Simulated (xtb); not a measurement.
## Geometry relaxation of C₂H₆OSi (part 1 of 4)

The run: geometry relaxation of C₂H₆OSi, SMILES C=C[SiH2]O. Method and program: GFN1-xTB (xtb 6.7.1).

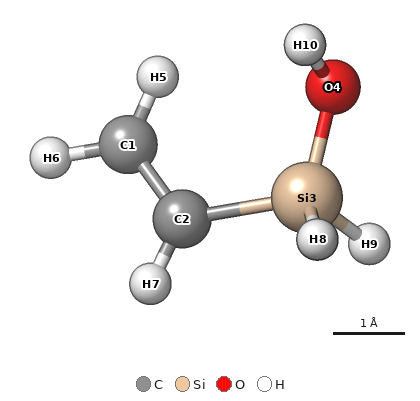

**Figure 1.** The structure as given in the input (ball-and-stick view, seen at a tilt; atoms are numbered from 1 in the order of the input).

### Input (coord)
```
$coord
      0.748463826181      2.546254774843     -1.586084930921  c
      0.414964959707      1.547572312501      0.882747764596  c
     -0.903081217697     -1.681232641296      1.325567287380  si
     -1.237147002009     -3.048014855454     -1.374719063882  o
      0.453968906919      1.333617520671     -3.110961632665  h
      1.810376524653      4.365267347886     -1.760468857701  h
      0.817854569477      2.729614900716      2.352217696367  h
      0.664919034211     -2.923708670976      3.206676260877  h
     -3.369873009000     -1.532435606243      2.273775164933  h
      0.538779815392     -3.770230385763     -2.077432620585  h
$end
```

### File detailed.inp
```
$chrg 0
$spin 0
$end
```

Launched with:
```bash
xtb coord -o lax --gfn1 --input detailed.inp > out.txt
```

### Log
```
* xtb version 6.7.1
   ID    Z sym.   atoms
    1    6 c      1, 2
    2   14 si     3
    3    8 o      4
    4    1 h      5-10

           -------------------------------------------------
          |                Calculation Setup                |
           -------------------------------------------------

          program call               : xtb coord -o lax --gfn1 --input detailed.inp
          coordinate file            : coord
          omp threads                :                     1

########################################################################
[WARNING] Please study the warnings concerning your input carefully
-1- prog_main_parseArguments: The use of '--gfn1' is discouraged, please use '--gfn 1' next time
########################################################################

           -------------------------------------------------
          |                 G F N 1 - x T B                 |
           -------------------------------------------------

      * Hamiltonian:
        H0-scaling (s, p, d)           1.850000    2.250000    2.000000
        zeta-weighting                 0.000000
      * Dispersion:
        s8                             2.400000
        a1                             0.630000
        a2                             5.000000
        s9                             0.000000
      * Repulsion:
        kExp                           1.500000
        rExp                           1.000000
      * Coulomb:
        alpha                          2.000000
        third order                    atomic
        anisotropic                    false
      * Halogen bond correction:
        rad-scale                      1.300000
        damping                        0.440000

          ...................................................
          :                      SETUP                      :
          :.................................................:
          :  # basis functions                  34          :
          :  # atomic orbitals                  33          :
          :  # shells                           21          :
          :  # electrons                        24          :
          :  # halogen bonds                     0          :
          :  max. iterations                   250          :
          :  Hamiltonian                  GFN1-xTB          :
          :  restarted?                      false          :
          :  GBSA solvation                  false          :
          :  PC potential                    false          :
          :  electronic temp.          300.0000000     K    :
          :  accuracy                    1.0000000          :
          :  -> integral cutoff          0.2500000E+02      :
          :  -> integral neglect         0.1000000E-07      :
          :  -> SCF convergence          0.1000000E-05 Eh   :
          :  -> wf. convergence          0.2000000E-04 e    :
          :  Broyden damping             0.4000000          :
          :  net charge                          0          :
          :  unpaired electrons                  0          :
          ...................................................

 iter      E             dE          RMSdq      gap      omega  full diag
   1    -14.1675513 -0.141676E+02  0.759E+00    4.07       0.0  T
   2    -14.1824997 -0.149484E-01  0.448E+00    3.98       1.0  T
   3    -14.1794063  0.309343E-02  0.891E-01    4.01       1.0  T
   4    -14.1845701 -0.516386E-02  0.228E-01    3.94       1.0  T
   5    -14.1848055 -0.235367E-03  0.343E-02    3.97       1.0  T
   6    -14.1848128 -0.732523E-05  0.117E-02    3.97       2.7  T
   7    -14.1848132 -0.445821E-06  0.554E-03    3.97       5.7  T
   8    -14.1848134 -0.163037E-06  0.568E-04    3.97      55.6  T
   9    -14.1848134 -0.157241E-08  0.288E-04    3.97     109.7  T
  10    -14.1848134 -0.458623E-09  0.273E-05    3.97    1157.9  T
  11    -14.1848134 -0.116884E-11  0.461E-06    3.97    6865.7  T

   *** convergence criteria satisfied after 11 iterations ***

         #    Occupation            Energy/Eh            Energy/eV
      -------------------------------------------------------------
         1        2.0000           -0.7700434             -20.9539
       ...           ...                  ...                  ...
         6        2.0000           -0.5527602             -15.0414
         7        2.0000           -0.5294694             -14.4076
         8        2.0000           -0.5200951             -14.1525
         9        2.0000           -0.4914983             -13.3743
        10        2.0000           -0.4554987             -12.3947
        11        2.0000           -0.4328831             -11.7794
        12        2.0000           -0.4249537             -11.5636 (HOMO)
        13                         -0.2790552              -7.5935 (LUMO)
        14                         -0.1873364              -5.0977
        15                         -0.1366537              -3.7185
        16                         -0.1147987              -3.1238
        17                         -0.1001441              -2.7251
       ...                                ...                  ...
        33                          1.6188936              44.0523
      -------------------------------------------------------------
                  HL-Gap            0.1458984 Eh            3.9701 eV
             Fermi-level           -0.3520044 Eh           -9.5785 eV

 SCC (total)                   0 d,  0 h,  0 min,  0.008 sec
 SCC setup                      ...        0 min,  0.000 sec (  1.029%)
 Dispersion                     ...        0 min,  0.000 sec (  0.430%)
 classical contributions        ...        0 min,  0.000 sec (  0.182%)
 integral evaluation            ...        0 min,  0.002 sec ( 24.166%)
 iterations                     ...        0 min,  0.002 sec ( 28.841%)
 molecular gradient             ...        0 min,  0.004 sec ( 43.741%)
 printout                       ...        0 min,  0.000 sec (  1.501%)

         :::::::::::::::::::::::::::::::::::::::::::::::::::::
         ::                     SUMMARY                     ::
         :::::::::::::::::::::::::::::::::::::::::::::::::::::
         :: total energy             -14.032971908592 Eh    ::
         :: gradient norm              0.193168926062 Eh/a0 ::
         :: HOMO-LUMO gap              3.970098503907 eV    ::
         ::.................................................::
         :: SCC energy               -14.184813413649 Eh    ::
         :: -> electrostatic           0.038260831697 Eh    ::
         :: repulsion energy           0.154826987510 Eh    ::
         :: dispersion energy         -0.002985482453 Eh    ::
         :: halogen bond corr.         0.000000000000 Eh    ::
         :: add. restraining           0.000000000000 Eh    ::
         :: total charge               0.000000000000 e     ::
         :::::::::::::::::::::::::::::::::::::::::::::::::::::

      -----------------------------------------------------------
     |                   =====================                   |
     |                        A N C O P T                        |
     |                   =====================                   |
     |               Approximate Normal Coordinate               |
     |                Rational Function Optimizer                |
      -----------------------------------------------------------
      -----------------------------------------------------------
     |                   =====================                   |
     |                        A N C O P T                        |
     |                   =====================                   |
     |               Approximate Normal Coordinate               |
     |                Rational Function Optimizer                |
      -----------------------------------------------------------

          ...................................................
          :                      SETUP                      :
          :.................................................:
          :   optimization level               lax          :
          :   max. optcycles                   200          :
          :   ANC micro-cycles                  20          :
          :   degrees of freedom                24          :
          :.................................................:
          :   RF solver                   davidson          :
          :   write xtbopt.log                true          :
          :   linear?                        false          :
          :   energy convergence         0.2000000E-04 Eh   :
          :   grad. convergence          0.2500000E-02 Eh/α :
          :   maxmium RF displ.          1.0000000          :
          :   Hlow (freq-cutoff)         0.1000000E-01      :
          :   Hmax (freq-cutoff)         5.0000000          :
          :   S6 in model hess.         20.0000000          :
          ...................................................

generating ANC from exact Hessian ...
Using Lindh-Hessian (1995)
 Shifting diagonal of input Hessian by    6.3724743832257597E-003
 Lowest  eigenvalues of input Hessian
    0.000000    0.000000    0.000000    0.000000    0.000000    0.000000
    0.010000    0.011898    0.014417    0.024452    0.028755    0.033113
    0.043177    0.049636    0.066950    0.071897    0.089337    0.095216
 Highest eigenvalues
    0.770515    0.912618    1.168230    1.351198    1.537374    1.735178

........................................................................
.............................. CYCLE    1 ..............................
........................................................................

 iter      E             dE          RMSdq      gap      omega  full diag
   1    -14.1848134 -0.141848E+02  0.830E-07    3.97       0.0  T
   2    -14.1848134 -0.888178E-14  0.455E-07    3.97   69477.9  T
   3    -14.1848134 -0.710543E-14  0.223E-07    3.97  100000.0  T
     SCC iter.                  ...        0 min,  0.001 sec
     gradient                   ...        0 min,  0.003 sec
 * total energy  :   -14.0329719 Eh     change       -0.7993606E-13 Eh
   gradient norm :     0.1931689 Eh/α   predicted     0.0000000E+00 (-100.00%)
   displ. norm   :     0.2952488 α      lambda       -0.3639219E-01
   maximum displ.:     0.1439774 α      in ANC's #8, #20, #11, ...

........................................................................
.............................. CYCLE    2 ..............................
........................................................................

 iter      E             dE          RMSdq      gap      omega  full diag
   1    -14.2112493 -0.142112E+02  0.174E-01    4.45       0.0  T
   2    -14.2113672 -0.117858E-03  0.654E-02    4.45       1.0  T
   3    -14.2113705 -0.333648E-05  0.381E-02    4.44       1.0  T
   4    -14.2113733 -0.282109E-05  0.997E-03    4.45       3.2  T
   5    -14.2113734 -0.109629E-06  0.255E-03    4.45      12.4  T
   6    -14.2113734 -0.813790E-08  0.822E-04    4.45      38.5  T
   7    -14.2113734 -0.789084E-09  0.101E-04    4.45     313.3  T
   8    -14.2113734 -0.221902E-10  0.106E-05    4.45    2994.5  T
     SCC iter.                  ...        0 min,  0.002 sec
     gradient                   ...        0 min,  0.003 sec
 * total energy  :   -14.0577873 Eh     change       -0.2481542E-01 Eh
   gradient norm :     0.0736520 Eh/α   predicted    -0.1978229E-01 ( -20.28%)
   displ. norm   :     0.2721010 α      lambda       -0.1316321E-01
   maximum displ.:     0.1152957 α      in ANC's #13, #20, #8, ...

........................................................................
.............................. CYCLE    3 ..............................
........................................................................

 iter      E             dE          RMSdq      gap      omega  full diag
   1    -14.2353385 -0.142353E+02  0.166E-01    4.65       0.0  T
   2    -14.2354197 -0.811766E-04  0.697E-02    4.64       1.0  T
   3    -14.2354215 -0.182646E-05  0.375E-02    4.64       1.0  T
   4    -14.2354244 -0.286032E-05  0.762E-03    4.64       4.2  T
   5    -14.2354244 -0.585552E-07  0.193E-03    4.64      16.4  T
   6    -14.2354244 -0.384064E-08  0.620E-04    4.64      51.0  T
   7    -14.2354244 -0.443002E-09  0.801E-05    4.64     395.0  T
   8    -14.2354244 -0.190230E-10  0.999E-06    4.64    3166.2  T
     SCC iter.                  ...        0 min,  0.002 sec
     gradient                   ...        0 min,  0.004 sec
 * total energy  :   -14.0623383 Eh     change       -0.4550973E-02 Eh
   gradient norm :     0.0579882 Eh/α   predicted    -0.7068902E-02 (  55.33%)
   displ. norm   :     0.2491411 α      lambda       -0.5740742E-02
   maximum displ.:     0.1538386 α      in ANC's #2, #13, #7, ...

........................................................................
.............................. CYCLE    4 ..............................
........................................................................

 iter      E             dE          RMSdq      gap      omega  full diag
   1    -14.2259845 -0.142260E+02  0.539E-02    4.59       0.0  T
   2    -14.2259956 -0.111059E-04  0.260E-02    4.60       1.2  T
   3    -14.2259960 -0.412869E-06  0.127E-02    4.60       2.5  T
   4    -14.2259961 -0.982935E-07  0.205E-03    4.60      15.4  T
   5    -14.2259961 -0.214941E-07  0.109E-03    4.60      29.1  T
   6    -14.2259961 -0.196790E-08  0.311E-04    4.60     101.6  T
   7    -14.2259961 -0.526175E-10  0.637E-05    4.60     496.7  T
   8    -14.2259961 -0.907185E-11  0.779E-06    4.60    4058.8  T
     SCC iter.                  ...        0 min,  0.001 sec
     gradient                   ...        0 min,  0.003 sec
 * total energy  :   -14.0661154 Eh     change       -0.3777127E-02 Eh
   gradient norm :     0.0262323 Eh/α   predicted    -0.3048539E-02 ( -19.29%)
   displ. norm   :     0.2818793 α      lambda       -0.2725847E-02
   maximum displ.:     0.1402247 α      in ANC's #7, #2, #13, ...

........................................................................
.............................. CYCLE    5 ..............................
........................................................................

 iter      E             dE          RMSdq      gap      omega  full diag
   1    -14.2210824 -0.142211E+02  0.644E-02    4.55       0.0  T
   2    -14.2211031 -0.207456E-04  0.257E-02    4.55       1.2  T
   3    -14.2211040 -0.817205E-06  0.128E-02    4.56       2.5  T
   4    -14.2211042 -0.201380E-06  0.284E-03    4.56      11.1  T
   5    -14.2211042 -0.293121E-07  0.107E-03    4.56      29.5  T
   6    -14.2211042 -0.180703E-08  0.385E-04    4.56      82.1  T
   7    -14.2211042 -0.767884E-10  0.604E-05    4.56     523.3  T
   8    -14.2211042 -0.940936E-11  0.447E-06    4.56    7072.6  T
     SCC iter.                  ...        0 min,  0.001 sec
     gradient                   ...        0 min,  0.003 sec
 * total energy  :   -14.0675556 Eh     change       -0.1440164E-02 Eh
   gradient norm :     0.0408779 Eh/α   predicted    -0.1471212E-02 (   2.16%)
   displ. norm   :     0.1048857 α      lambda       -0.1571630E-02
   maximum displ.:     0.0500456 α      in ANC's #2, #3, #20, ...

........................................................................
.............................. CYCLE    6 ..............................
........................................................................
```

Time and hardware: the xtb run behind this (10 atoms in its input) took 0.17 s (wall time) on one thread of Intel Xeon at 2.7 GHz. The host was shared with other jobs, which can slow a run.
